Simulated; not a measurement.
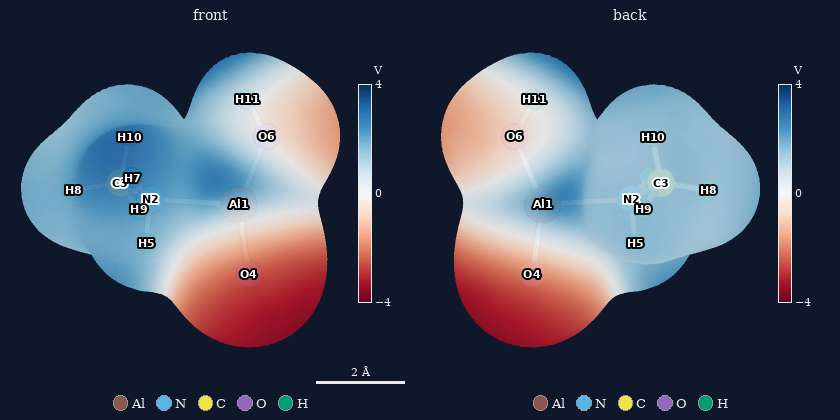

The picture shows: CH6AlNO2. The electrostatic potential painted on the density surface at 0.002 e/bohr³, seen from the front and from behind; the colour scale runs from red (negative) to blue (positive).

The product side of a reaction path; geometry: PBE0-D4/def2-TZVP.

Computed with RKS PBE0-D4/def2-TZVPP.

```xyz
11

Al    1.2504   -0.3232    1.0183
N     0.2442    0.4411   -0.5566
C    -1.2257    0.4756   -0.4845
O     1.9807    0.9885    1.6030
H     0.6411    1.3716   -0.4051
O     0.9037   -1.9775    1.1382
H     0.5480    0.1260   -1.4729
H    -1.6594    1.0893   -1.2759
H    -1.5188    0.8887    0.4807
H    -1.6191   -0.5377   -0.5609
H     0.4548   -2.5422    0.5157
```

Describe the electrostatic potential map.

The most negative region (about −3.5 V) lies over O4, the most positive (about +3.1 V) over H7. O4 is a likely acceptor of a hydrogen bond.

Cost: the PBE0-D4/def2-TZVPP run behind this (11 atoms in its input) took 2.8 s (wall time) on 4 threads of Arm Neoverse V1. Command: `dft run in.yaml --threads 4 --pin off --events-out ev --progress --plain --max-ram 9574MiB`. The host was shared, so the time is rough. The program was a development build.
